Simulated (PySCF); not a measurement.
**NMR shielding calculation, with input and output: C7H14GeS**

- system: C7H14GeS, SMILES C=C(C)[C@@H]1C[C@H](SC)[GeH2]1
- method: GIAO PBE0/6-31G* NMR shielding, non-relativistic, gas phase (PySCF 2.14.0)

The geometry comes from this level: GFN2-xTB. Figures and captions count atoms from 1; the log counts them from 0 in places.

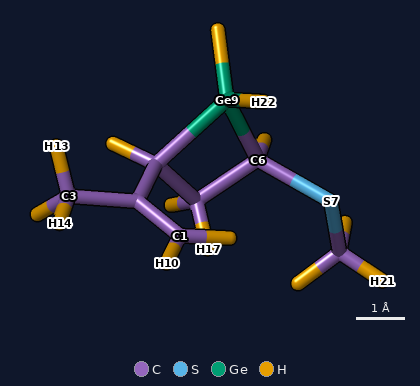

The structure as given in the input (stick view, seen at a tilt; atoms are numbered from 1 in the order of the input). Sticks mark near contacts. Bond lengths as drawn: C–C 1.33 to 1.55 Å, C–Ge 2.00 to 2.02 Å, C–H 1.08 to 1.09 Å, C–S 1.81 to 1.82 Å and Ge–H 1.50 to 1.52 Å.

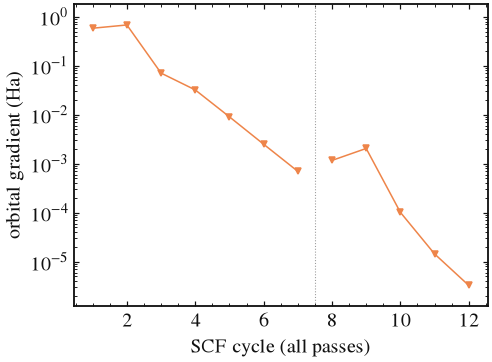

Convergence of the self-consistent field: orbital gradient against the SCF cycle. The dotted line marks the change from a coarse to the final integration grid. The first 7 cycles use a coarse grid, the final grid takes over at cycle 8, and the field converges after 12 cycles in all.

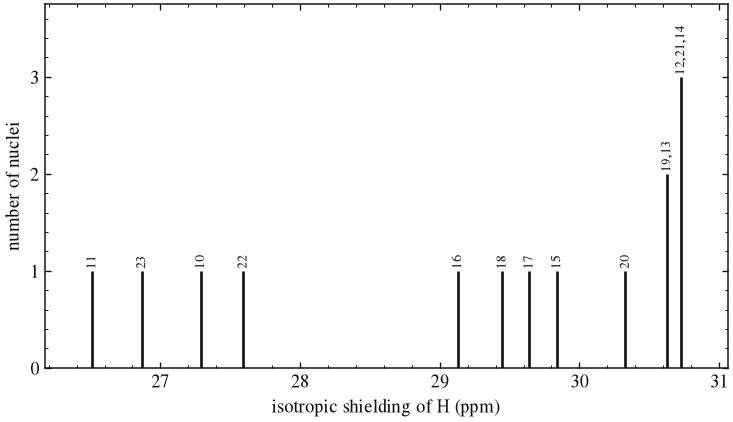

Isotropic shieldings of the hydrogen nuclei in this fixed geometry, labelled by atom number; shielding grows to the right, so chemical shift grows to the left. The least shielded is H11 (26.5 ppm), the most shielded H14 (30.8 ppm).

These pictures come from the run below.

### Input file
```
{"job": {"xc": "PBE0", "basis": "6-31G*", "kind": "nmr", "pop": false}, "charge": 0, "multiplicity": 1}
C     -1.715270    -1.265550     0.684170
C     -1.912772    -0.171836    -0.038050
C     -3.249391     0.180355    -0.616753
C     -0.814276     0.807281    -0.301505
C      0.528824     0.198887    -0.779002
C      1.543750     0.686826     0.272623
S      2.379328    -0.643028     1.176591
C      3.516245    -1.232395    -0.111245
Ge     0.096822     1.578666     1.325206
H     -2.502614    -1.976112     0.869156
H     -0.751458    -1.495761     1.111657
H     -3.187302     0.242978    -1.703400
H     -3.568423     1.154583    -0.244605
H     -4.000170    -0.559209    -0.351134
H     -1.160892     1.571994    -0.998813
H      0.792049     0.538611    -1.782097
H      0.470955    -0.889304    -0.797350
H      2.321833     1.327538    -0.143049
H      4.192933    -0.428516    -0.389567
H      2.948886    -1.570581    -0.973905
H      4.074465    -2.059164     0.315157
H     -0.226270     0.950856     2.652426
H      0.217996     3.079867     1.513269
```

The first line tells a small driver script what to run in PySCF; the rest is the geometry in Å.

Launch command:
```bash
OMP_NUM_THREADS=1 python <driver script> task.json out
```

### The program's output
```
coarse grid: 84600 points
cycle   1  E = -2749.1870423458  dE =  3.616e-01  |g| = 5.835e-01  |ddm| = 4.444e+00
cycle   2  E = -2749.1640102209  dE =  2.303e-02  |g| = 6.799e-01  |ddm| = 1.319e+00
cycle   3  E = -2749.2617417086  dE = -9.773e-02  |g| = 7.072e-02  |ddm| = 7.843e-01
cycle   4  E = -2749.2628718984  dE = -1.130e-03  |g| = 3.209e-02  |ddm| = 1.241e-01
cycle   5  E = -2749.2631317677  dE = -2.599e-04  |g| = 9.049e-03  |ddm| = 4.226e-02
cycle   6  E = -2749.2631533078  dE = -2.154e-05  |g| = 2.499e-03  |ddm| = 1.405e-02
cycle   7  E = -2749.2631548460  dE = -1.538e-06  |g| = 6.982e-04  |ddm| = 2.849e-03
final grid: 178448 points
cycle   8  E = -2749.2632381262  dE =  1.471e-07  |g| = 1.167e-03  |ddm| = 2.748e-03
cycle   9  E = -2749.2632373904  dE =  7.359e-07  |g| = 2.047e-03  |ddm| = 2.970e-03
cycle  10  E = -2749.2632384748  dE = -1.084e-06  |g| = 1.017e-04  |ddm| = 1.913e-03
cycle  11  E = -2749.2632384775  dE = -2.689e-09  |g| = 1.439e-05  |ddm| = 1.335e-04
cycle  12  E = -2749.2632384776  dE = -4.820e-11  |g| = 3.275e-06  |ddm| = 2.122e-05
converged SCF energy = -2749.2632384776

GIAO shielding tensors (ppm)
atom      isotropic    diamagn.    paramagn.     s11        s22        s33       span
  0 C       87.037     262.463    -175.426     -5.112    103.394    162.830    167.942
  1 C       50.189     245.219    -195.030    -57.131     40.840    166.858    223.989
  2 C      170.050     250.401     -80.351    148.868    166.243    195.039     46.171
  3 C      157.551     246.084     -88.534    135.603    162.362    174.687     39.083
  4 C      149.746     251.290    -101.543    125.470    153.827    169.941     44.471
  5 C      160.325     247.719     -87.394    141.248    168.183    171.546     30.298
  6 S      545.438    1056.085    -510.647    394.953    495.314    746.047    351.094
  7 C      175.689     253.579     -77.890    155.616    174.726    196.726     41.109
  8 Ge    1588.680    2762.576   -1173.896   1473.430   1614.055   1678.556    205.126
  9 H       27.288      30.949      -3.661     25.628     25.899     30.338      4.709
 10 H       26.510      35.410      -8.901     24.120     25.165     30.245      6.125
 11 H       30.694      29.759       0.935     26.890     29.626     35.566      8.676
 12 H       30.634      28.957       1.677     26.646     29.998     35.259      8.612
 13 H       30.750      28.531       2.219     26.422     29.588     36.241      9.819
 14 H       29.839      32.339      -2.501     25.470     29.191     34.854      9.384
 15 H       29.129      33.150      -4.021     24.378     29.481     33.530      9.152
 16 H       29.640      34.081      -4.441     25.386     31.213     32.320      6.934
 17 H       29.447      31.641      -2.194     24.235     29.983     34.124      9.889
 18 H       30.618      30.271       0.347     25.871     28.413     37.570     11.699
 19 H       30.330      31.637      -1.307     24.901     30.057     36.031     11.131
 20 H       30.733      29.960       0.773     25.651     27.457     39.092     13.441
 21 H       27.593      30.884      -3.291     22.120     23.196     37.462     15.342
 22 H       26.867      29.826      -2.959     20.787     21.200     38.613     17.826
```

### Results in brief

```tsv
quantity	value
outcome	converged
total energy	−2749.263238 hartree
HOMO	−6.06 eV
LUMO	0.15 eV
dipole moment	2.17 D
isotropic shielding, C	50.2 to 175.7 ppm
isotropic shielding, S	545.4 ppm
isotropic shielding, Ge	1588.7 ppm
isotropic shielding, H	26.5 to 30.8 ppm
hardware	1 CPU thread, shared host
wall time	59 s
peak memory	0.97 GiB
```

### Remarks

Spin–orbit coupling is left out, which matters for the heavy atoms.

Hardware used: one thread of Arm Neoverse N1. The machine was shared with other jobs.
